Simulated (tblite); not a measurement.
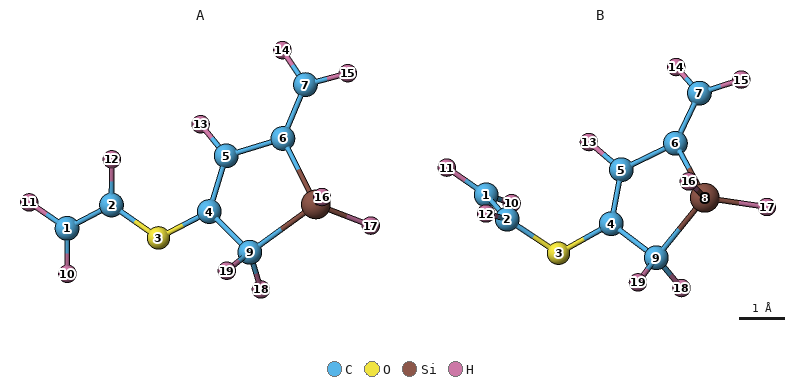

Two geometries of C$_{7}$H$_{10}$OSi, drawn at one scale. One is the start of a relaxation, the other its converged end. A ball-and-stick model, seen from a free direction.

These are results of tblite 0.8.0, GFN2-xTB geometry optimisation, gas phase, not measurements. 

> Which one is relaxed?

Structure A is the relaxed one. Over 180 geometry steps the energy falls by 0.812 eV. The largest move after the best rigid fit is that of H10, 1.97 Å. Largest moves by element: H 1.97 Å, C 0.88 Å, O 0.35 Å, Si 0.33 Å. Among the contacts that change: O3–C4 1.434 → 1.361 Å, C4–C5 1.278 → 1.341 Å, C2–O3 1.408 → 1.358 Å, C5–H13 1.120 → 1.079 Å. Among the angles between lasting bonds that change: C2–O3–C4 113.7° → 120.6°, O3–C2–H12 122.7° → 116.2°, H14–C7–H15 122.7° → 116.2°. Groups turn about C2–O3 by about 60°, O3–C4 by about 25°.

Run time: the GFN2-xTB geometry optimisation behind this (19 atoms in its input) took 2.6 s of wall time on one thread of Arm Neoverse N1, with a peak memory of 0.18 GiB. The host was shared, so the time is rough.
